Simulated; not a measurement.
**What a change does: single-point calculation on W**

System: W (1 atom in the cell).
Method of the first run: DFT LDA, scalar-relativistic, plane waves, PAW, no spin polarisation.

Text and figures count atoms from 1; the logs count them from 0 in places.

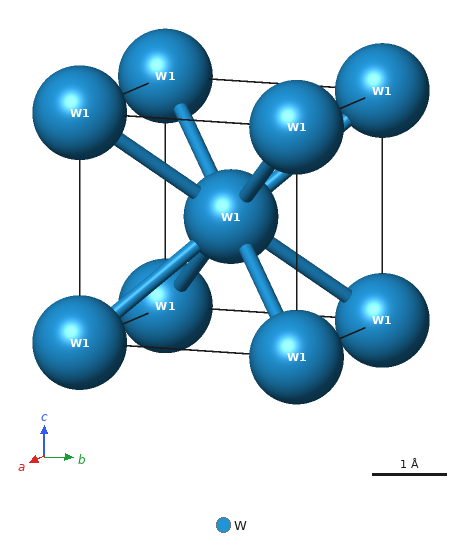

**Figure 1.** The input geometry (ball-and-stick view of the cell 2 times as large as that of the calculation, set on its symmetry axes, seen slightly off an axis; atoms are numbered from 1 in the order of the input).

## Input, the first run
```yaml
crystal:
  lattice:
    - [-1.58, 1.58, 1.58]
    - [1.58, -1.58, 1.58]
    - [1.58, 1.58, -1.58]
  atoms:
    - { symbol: W, position: [0.0, 0.0, 0.0] }
basis:
  ecutwfc: 600
  ecutrho_ratio: 5
kpoints:
  mp_grid: { grid: [18, 18, 18] }
hamiltonian:
  xc: lda
scf:
  occupations: { method: gaussian, width: 0.05 }
output:
  forces: true
  stress: true
  eigenvalues: true
```

Hardware: 4 threads of an x86-64 CPU, shared host.

## Output, shortened to warnings, some set-up lines, iterations and results (the first run)
```
Basis set: ecut = 600 eV, 531 PW (Γ)
Symmetry: 48 space group operations
k-points: 195 of 5832
Initial density: superposition of atomic densities (neutral atoms: chi_scale 0, normalization atom), corrected by the library's trained network
[...]
SCF iter   1: F=—  HF=-10129.834600 eV  |F-HF|=—  |Δ(HF+E_count)|=         —  Δρ=4.78e-3  dr2=2.50e-3  ethr=1.77e-3  ⟨swp⟩=5.3  Hψ=12033  notcnv=0
SCF iter   2: F=—  HF=-10129.833606 eV  |F-HF|=—  |Δ(HF+E_count)|=   9.94e-4  Δρ=2.04e-3  dr2=2.48e-4  ethr=1.79e-5  ⟨swp⟩=1.8  Hψ=4057  notcnv=0
SCF iter   3: F=—  HF=-10129.833614 eV  |F-HF|=—  |Δ(HF+E_count)|=   7.85e-6  Δρ=5.25e-4  dr2=1.08e-5  ethr=1.77e-6  ⟨swp⟩=2.0  Hψ=2542  notcnv=0
SCF iter   4: F=—  HF=-10129.833616 eV  |F-HF|=—  |Δ(HF+E_count)|=   2.26e-6  Δρ=3.44e-5  dr2=1.23e-7  ethr=7.72e-8  ⟨swp⟩=1.7  Hψ=2644  notcnv=0
SCF iter   5: F=-10129.833616 eV  HF=-10129.833616 eV  |F-HF|=2.62e-9  |Δ(HF+E_count)|=   5.62e-8  Δρ=5.00e-6  dr2=3.11e-9  ethr=8.78e-10  ⟨swp⟩=2.0  Hψ=3366  notcnv=0
SCF iter   6: F=-10129.833616 eV  HF=-10129.833616 eV  |F-HF|=2.18e-11  |Δ(HF+E_count)|=   1.42e-9  Δρ=4.19e-7  dr2=2.01e-11  ethr=2.22e-11  ⟨swp⟩=2.2  Hψ=6731  notcnv=0
SCF 1 converged in 6 iterations: F = -10129.833616 eV  dr2 = 2.01e-11
SCF converged after 6 iterations
Free energy (F): -10129.833616 eV
Harris-Foulkes:  -10129.833616 eV  (|F-HF|=2.18e-11)
Internal energy: -10129.832724 eV  (E = F + TS)
E sigma→0 (E₀):  -10129.833170 eV
Entropy (-TS):   -0.000892 eV (-0.892 meV/atom)
Fermi energy:    22.366597 eV
--- Per-component energies (eV) ---
  E_band       = -84.527120
  E_kinetic    = 450.824852
  E_local      = -602.037411  (includes V_loc(G=0)·N_el)
  E_nonlocal   = 6.203762
  E_hartree    = 214.887830
  E_xc         = -265.216572
  E_vxc        = -239.162316  (∫ρ·V_xc dr)
  E_paw        = -8309.601176  (= ΣΔE_a)
  E_vpaw       = -130.131785  (= ΣTr[D̂ρ^β])
  E_aug_tail   = -0.000008  (compensation charges beyond the density's cutoff)
  E_ewald      = -1625.177154
  E_core_change = 0.283153  (= ΣΔE_core)
  E_smearing   = -0.000892  (= −TS)
  E_closure    = 0.000000  (closes the sum)
  Σ components = -10129.833616   (vs F -10129.833616, Δ=0.00e0)
--- Forces (eV/Å), atoms counted from 1 ---
  atom   1  W      0.00000000    -0.00000000     0.00000000
  max |Σ_I F_I| component: 2.10e-30 eV/Å
--- Stress (GPa, compression-positive) ---
       -7.391289       0.000000      -0.000000
       -0.000000      -7.391289      -0.000000
        0.000000       0.000000      -7.391289
  P = ⅓ Tr σ = -7.3913 GPa (-73.913 kbar)
```

The input of the second run differs as follows (lines with − go, lines with + come):
```diff
-    - [-1.58, 1.58, 1.58]
-    - [1.58, -1.58, 1.58]
-    - [1.58, 1.58, -1.58]
+    - [-1.5536100388, 1.5536100388, 1.5536100388]
+    - [1.5536100388, -1.5536100388, 1.5536100388]
+    - [1.5536100388, 1.5536100388, -1.5536100388]
```

Predict how the results change.

With the same functional and potentials, the second run lies 4.2 meV per atom higher. The pressure goes from −7.39 to 9.77 GPa. The volume per atom goes from 15.78 to 15.00 Å³. The cell is scaled evenly with the atoms at fixed fractional positions, so −ΔP/Δ ln V estimates the bulk modulus midway between the two volumes: about 340 GPa. The number of SCF iterations is the same.

## Output, shortened to warnings, some set-up lines, iterations and results (the second run)
```
Basis set: ecut = 600 eV, 531 PW (Γ)
Symmetry: 48 space group operations
k-points: 195 of 5832
Initial density: superposition of atomic densities (neutral atoms: chi_scale 0, normalization atom), corrected by the library's trained network
[...]
SCF iter   1: F=—  HF=-10129.830251 eV  |F-HF|=—  |Δ(HF+E_count)|=         —  Δρ=4.68e-3  dr2=2.12e-3  ethr=1.77e-3  ⟨swp⟩=5.3  Hψ=12166  notcnv=0
SCF iter   2: F=—  HF=-10129.829429 eV  |F-HF|=—  |Δ(HF+E_count)|=   8.23e-4  Δρ=2.01e-3  dr2=2.09e-4  ethr=1.52e-5  ⟨swp⟩=1.7  Hψ=4040  notcnv=0
SCF iter   3: F=—  HF=-10129.829445 eV  |F-HF|=—  |Δ(HF+E_count)|=   1.67e-5  Δρ=5.14e-4  dr2=8.99e-6  ethr=1.49e-6  ⟨swp⟩=2.3  Hψ=2854  notcnv=0
SCF iter   4: F=—  HF=-10129.829446 eV  |F-HF|=—  |Δ(HF+E_count)|=   9.23e-7  Δρ=4.30e-5  dr2=2.25e-7  ethr=6.42e-8  ⟨swp⟩=2.1  Hψ=3209  notcnv=0
SCF iter   5: F=-10129.829446 eV  HF=-10129.829446 eV  |F-HF|=4.11e-10  |Δ(HF+E_count)|=   1.11e-7  Δρ=5.87e-6  dr2=1.17e-9  ethr=1.61e-9  ⟨swp⟩=2.0  Hψ=3182  notcnv=0
SCF iter   6: F=-10129.829446 eV  HF=-10129.829446 eV  |F-HF|=2.36e-11  |Δ(HF+E_count)|=  1.42e-10  Δρ=4.72e-7  dr2=2.12e-11  ethr=8.39e-12  ⟨swp⟩=1.6  Hψ=6936  notcnv=0
SCF 1 converged in 6 iterations: F = -10129.829446 eV  dr2 = 2.12e-11
SCF converged after 6 iterations
Free energy (F): -10129.829446 eV
Harris-Foulkes:  -10129.829446 eV  (|F-HF|=2.36e-11)
Internal energy: -10129.828469 eV  (E = F + TS)
E sigma→0 (E₀):  -10129.828958 eV
Entropy (-TS):   -0.000977 eV (-0.977 meV/atom)
Fermi energy:    23.696211 eV
--- Per-component energies (eV) ---
  E_band       = -66.598508
  E_kinetic    = 453.575181
  E_local      = -566.832162  (includes V_loc(G=0)·N_el)
  E_nonlocal   = 6.501648
  E_hartree    = 205.490046
  E_xc         = -266.190166
  E_vxc        = -240.403562  (∫ρ·V_xc dr)
  E_paw        = -8309.873390  (= ΣΔE_a)
  E_vpaw       = -130.419571  (= ΣTr[D̂ρ^β])
  E_aug_tail   = -0.000009  (compensation charges beyond the density's cutoff)
  E_ewald      = -1652.782770
  E_core_change = 0.283153  (= ΣΔE_core)
  E_smearing   = -0.000977  (= −TS)
  E_closure    = 0.000000  (closes the sum)
  Σ components = -10129.829446   (vs F -10129.829446, Δ=0.00e0)
--- Forces (eV/Å), atoms counted from 1 ---
  atom   1  W      0.00000000    -0.00000000     0.00000000
  max |Σ_I F_I| component: 1.15e-30 eV/Å
--- Stress (GPa, compression-positive) ---
        9.774451      -0.000000       0.000000
        0.000000       9.774451      -0.000000
        0.000000       0.000000       9.774451
  P = ⅓ Tr σ = 9.7745 GPa (97.745 kbar)
```

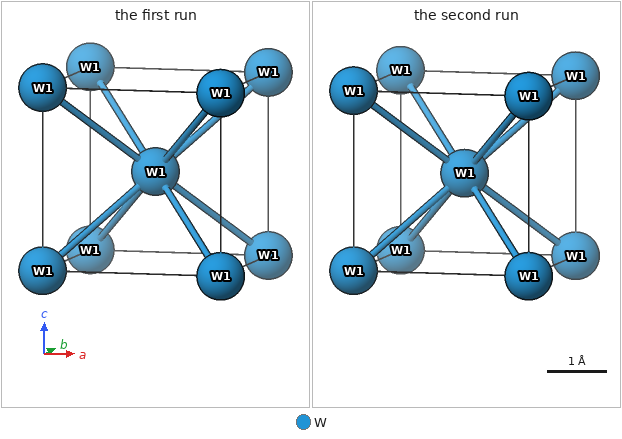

**Figure 2.** The two input geometries at one scale (ball-and-stick view of the cell 2 times as large as that of the calculation, set on its symmetry axes, seen slightly off an axis). No atom moves by more than 0.005 Å relative to the cell. Cell: a = b = c 3.160 → 3.107 Å (−1.7 %). Volume −4.9 %. Among the contacts that change: W1–W1 2.737 → 2.691 Å.

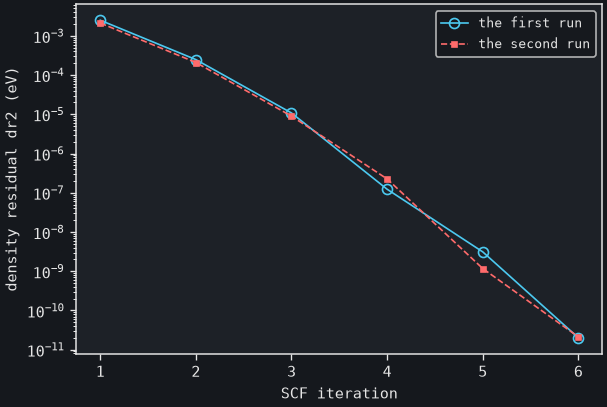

**Figure 3.** Convergence of the two runs: density residual dr2 against the SCF iteration. The first run takes 6 iterations in all, and the second run takes 6.

## The two runs side by side

| quantity | the first run | the second run |
| --- | --- | --- |
| outcome | converged | converged |
| free energy per atom (eV) | −10129.8336 | −10129.8294 |
| energy per atom, smearing taken to zero (eV) | −10129.8332 | −10129.8290 |
| pressure (GPa) | −7.39 | 9.77 |
| volume per atom (Å³) | 15.78 | 15.00 |
| largest force (eV/Å) | 0.000 | 0.000 |
| SCF iterations | 6 | 6 |
| irreducible k-points | 195 | 195 |
| plane waves at Γ | 531 | 531 |
| wall time (shared host) | 1.6 s | 1.5 s |

For both runs: Spin–orbit coupling is left out, which matters for W. For the first run: The cell is under a tension of 7.4 GPa at this level, so it is not at its equilibrium volume. For the second run: The cell is under a pressure of 9.8 GPa at this level, so it is not at its equilibrium volume.
